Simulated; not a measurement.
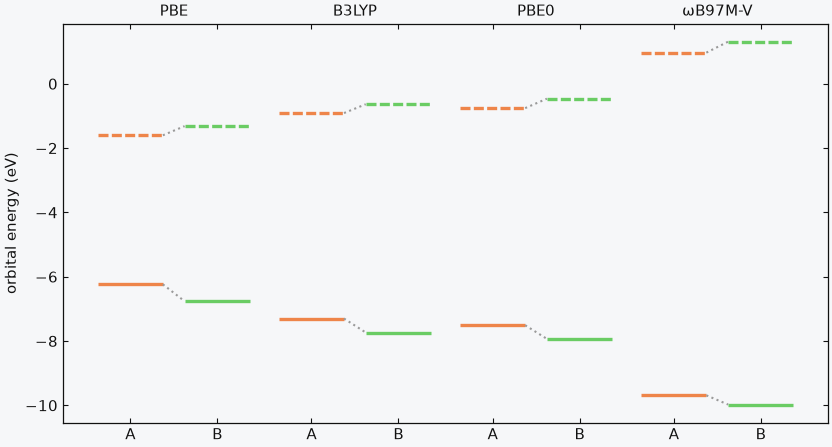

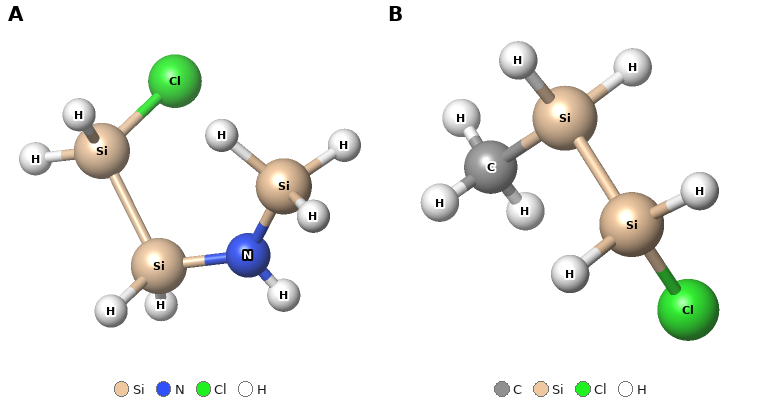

One change: A, Si₃NH₈Cl (SMILES [SiH3]N[SiH2][SiH2]Cl), becomes B, CH₇ClSi₂ (SMILES C[SiH2][SiH2]Cl). SiNH₄ (bound through N) on Si is replaced by CH₃. HOMO (solid) and LUMO (dashed) computed in def2-TZVPP at PBE0-D4/def2-TZVP geometries, both minima by their frequencies, gas phase. Empty levels above zero depend strongly on the basis.

**What does the change do to HOMO and LUMO?**

PBE: the HOMO falls by 0.53 eV, the LUMO rises by 0.29 eV, and the separation goes from 4.64 to 5.45 eV. B3LYP: the HOMO falls by 0.43 eV, the LUMO rises by 0.27 eV, and the separation goes from 6.39 to 7.10 eV. PBE0: the HOMO falls by 0.42 eV, the LUMO rises by 0.29 eV, and the separation goes from 6.75 to 7.47 eV. ωB97M-V: the HOMO falls by 0.29 eV, the LUMO rises by 0.34 eV, and the separation goes from 10.66 to 11.28 eV.

**Do the functionals agree on the effect?**

They agree on the direction for both levels; the HOMO shift lies between −0.53 and −0.29 eV and the LUMO shift between 0.27 and 0.34 eV, while the separations themselves differ by up to 6.0 eV between functionals.

Caveats: one conformer of each flexible molecule.
